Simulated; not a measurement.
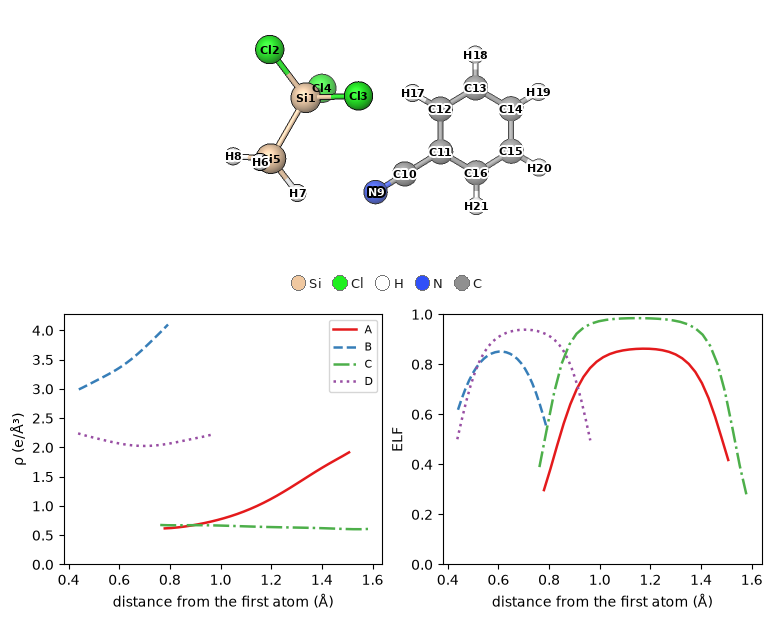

*C₇H₈Cl₃NSi₂. Electron density and electron localisation function along straight lines between neighbouring atoms. The curves leave out the atomic cores. The structure is drawn too.*

At this geometry the atoms fall into two loosely joined parts.

All numbers below come from DFT PBE, Gaussian basis def2-SVP.

Input file:

```
crystal:
  periodic: [false, false, false]
  atoms:
    - { symbol: Si, position_ang: [-1.211038, -0.185229, -1.525848] }
    - { symbol: Cl, position_ang: [0.313211, 0.22552, -0.150757] }
    - { symbol: Cl, position_ang: [-2.410446, -1.739133, -0.798025] }
    - { symbol: Cl, position_ang: [-0.368284, -0.750251, -3.35709] }
    - { symbol: Si, position_ang: [-2.460141, 1.642194, -1.816489] }
    - { symbol: H, position_ang: [-3.051109, 2.037465, -0.529536] }
    - { symbol: H, position_ang: [-3.529935, 1.351865, -2.782398] }
    - { symbol: H, position_ang: [-1.616221, 2.732287, -2.327591] }
    - { symbol: "N", position_ang: [-3.358848, -0.764014, -3.463481] }
    - { symbol: C, position_ang: [-4.201414, -0.991066, -4.223597] }
    - { symbol: C, position_ang: [-5.249445, -1.273486, -5.169073] }
    - { symbol: C, position_ang: [-5.257872, -2.489445, -5.866537] }
    - { symbol: C, position_ang: [-6.277126, -2.762375, -6.785063] }
    - { symbol: C, position_ang: [-7.288632, -1.823002, -7.008707] }
    - { symbol: C, position_ang: [-7.282235, -0.609325, -6.314062] }
    - { symbol: C, position_ang: [-6.26442, -0.33331, -5.394863] }
    - { symbol: H, position_ang: [-4.478854, -3.223872, -5.700522] }
    - { symbol: H, position_ang: [-6.282938, -3.701456, -7.323194] }
    - { symbol: H, position_ang: [-8.076655, -2.035356, -7.719612] }
    - { symbol: H, position_ang: [-8.065559, 0.117102, -6.487844] }
    - { symbol: H, position_ang: [-6.268583, 0.609923, -4.861845] }
basis:
  gaussian: { orbitals: def2-SVP }
hamiltonian:
  xc: pbe
relax:
  f_tol: 0.004
  max_steps: 300
output:
  orbitals: {}
```

Command:

```sh
dft run input.yaml --threads 4 --pin off --max-ram 10240MiB --backend cpu --events-out ev --progress --plain --runs-dir out
```

The fields are those of the relaxed geometry.

Q: Which curve belongs to which contact (C–C, C–N, Si–Cl and Si–Si)? The first atom named is at distance zero.

A: Curve A: Si–Cl (2.08 Å): ρ is about 0.82 e/Å³ halfway; the ELF peaks at about 0.85 between the atoms (a shared but strongly polarised pair). Curve B: C–N (1.17 Å): the density is about 3.3 e/Å³ at the midpoint; the ELF peaks at about 0.85 between the atoms; a multiple bond. Curve C: Si–Si (2.34 Å): ρ is about 0.64 e/Å³ halfway; the ELF peaks at about 1 between the atoms: a shared electron pair. Curve D: C–C (1.40 Å): the density is about 2 e/Å³ at the midpoint; the ELF peaks at about 0.95 between the atoms; a covalent bond.

Cost: the PBE relaxation behind this (21 atoms in its input) needed 5.9 min (wall time) on 4 threads of Arm Neoverse V1, with a peak memory of 0.48 GiB. The host was shared, and the program was a development build.
